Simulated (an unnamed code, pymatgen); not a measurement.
# BeCd₃: calculated diffraction lines

Space group I4/mmm (no. 139), a = 4.2066 Å, c = 8.3585 Å.

| site | atom | x | y | z |
| --- | --- | --- | --- | --- |
| 2b | Cd | 1/2 | 1/2 | 0 |
| 4d | Cd | 1/2 | 0 | 1/4 |
| 2a | Be | 0 | 0 | 0 |

A made-up structure: cell and coordinates come from a r2SCAN relaxation of a made-up starting structure.

Q: Which lines appear with Mo Kα1 X-rays, λ = 0.7093 Å between 1° and 40°, and how strong are they (lines of intensity 1 or more; isotropic B of 0.45 Å² (Cd) and 0.85 Å² (Be))?

| 2θ (°) | d (Å) | I | hkl |
| --- | --- | --- | --- |
| 9.736 | 4.1793 | 9.4 | 002 |
| 10.832 | 3.7576 | 29.4 | 101 |
| 13.695 | 2.9745 | 8.3 | 110 |
| 16.830 | 2.4234 | 100.0 | 112 |
| 17.564 | 2.3229 | 8.6 | 103 |
| 19.415 | 2.1033 | 33.3 | 200 |
| 19.543 | 2.0896 | 16.3 | 004 |
| 21.761 | 1.8788 | 4.6 | 202 |
| 22.283 | 1.8353 | 8.6 | 211 |
| 23.942 | 1.7099 | 3.4 | 114 |
| 26.296 | 1.5591 | 5.0 | 213 |
| 26.392 | 1.5535 | 2.5 | 105 |
| 27.591 | 1.4873 | 11.1 | 220 |
| 27.683 | 1.4824 | 21.9 | 204 |
| 29.323 | 1.4012 | 1.8 | 222 |
| 29.720 | 1.3829 | 1.7 | 301 |
| 30.925 | 1.3302 | 1.4 | 310 |
| 32.495 | 1.2676 | 25.2 | 312 |
| 32.654 | 1.2616 | 12.4 | 116 |
| 32.896 | 1.2525 | 1.2 | 303 |
| 32.975 | 1.2496 | 2.3 | 215 |
| 34.038 | 1.2117 | 10.7 | 224 |
| 35.748 | 1.1555 | 1.7 | 321 |
| 36.847 | 1.1222 | 1.6 | 314 |
| 38.483 | 1.0762 | 1.3 | 323 |
| 39.417 | 1.0517 | 3.1 | 400 |
| 39.685 | 1.0448 | 1.5 | 008 |

The strongest lines are 112 at 16.83°, 200 at 19.41° and 101 at 10.83°. Calculated with pymatgen: kinematic powder X-ray diffraction, neutral independent atoms without anomalous dispersion, Lorentz-polarisation factor of an unpolarised beam without monochromator.

Intensity goes as |F|² × multiplicity × Lorentz-polarisation factor, with F = Σ f exp(−B s²) × Σ exp 2πi(hx + ky + lz) over the elements, s = sin θ/λ (f in electrons):

| hkl | s (Å⁻¹) | Cd: f·T × phase sum | Be: f·T × phase sum | abs F | m | LP | I |
| --- | --- | --- | --- | --- | --- | --- | --- |
| 112 | 0.206 | 37.84 × (6.00) | 1.95 × (2.00) | 231.0 | 8 | 90.4 | 100.0 |
| 202 | 0.266 | 33.97 × (-2.00) | 1.66 × (2.00) | 64.6 | 8 | 53.2 | 4.6 |
| 200 | 0.238 | 35.79 × (6.00) | 1.78 × (2.00) | 218.3 | 4 | 67.4 | 33.3 |

For 112, |F| is 100 % of what all atoms in phase would give; for 202 it is 31 %.

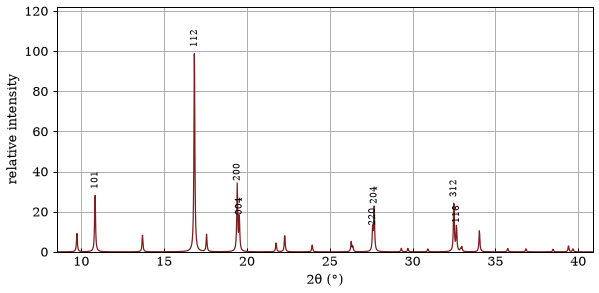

The lines, drawn with a common width; the strongest carry their indices.

Wall times of the underlying runs (BeCd3), all on 4 threads of AMD EPYC 9B45 (Zen 5), shared host:

| program | run | level | atoms | k-mesh | cutoff | wall time |
| --- | --- | --- | --- | --- | --- | --- |
| pymatgen | X-ray powder pattern | – | – | – | – | 0.81 s |
| unnamed code | cell relaxation | r2SCAN | 4 | 9×9×9 | 500 eV | 12 s |

[A formula made up here can match a known compound.]
